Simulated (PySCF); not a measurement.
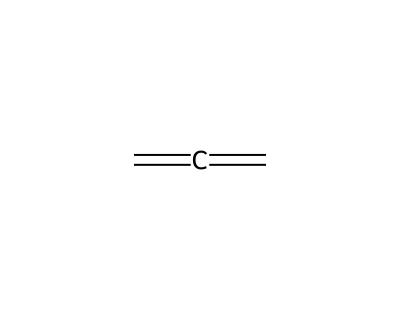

Structural formula above. Computed geometry: PBE0-D3(BJ)/def2-SVP optimisation. No frequency run is at hand to confirm it as a minimum.

What does the molecule look like in three dimensions?

It has 7 atoms: 3 carbon and 4 hydrogen (C3H4). SMILES: `C=C=C`. It has no ring. This geometry has D2d symmetry. Coordination: 2 C trigonal planar; 1 C linear.

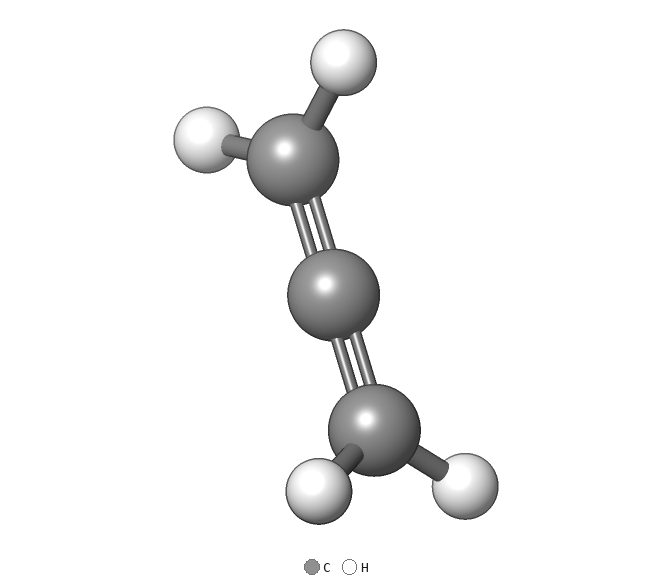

Time and hardware: the PBE0-D3(BJ)/def2-SVP geometry optimisation behind this (7 atoms in its input) took 5.3 s of wall time on one thread (processor not recorded).
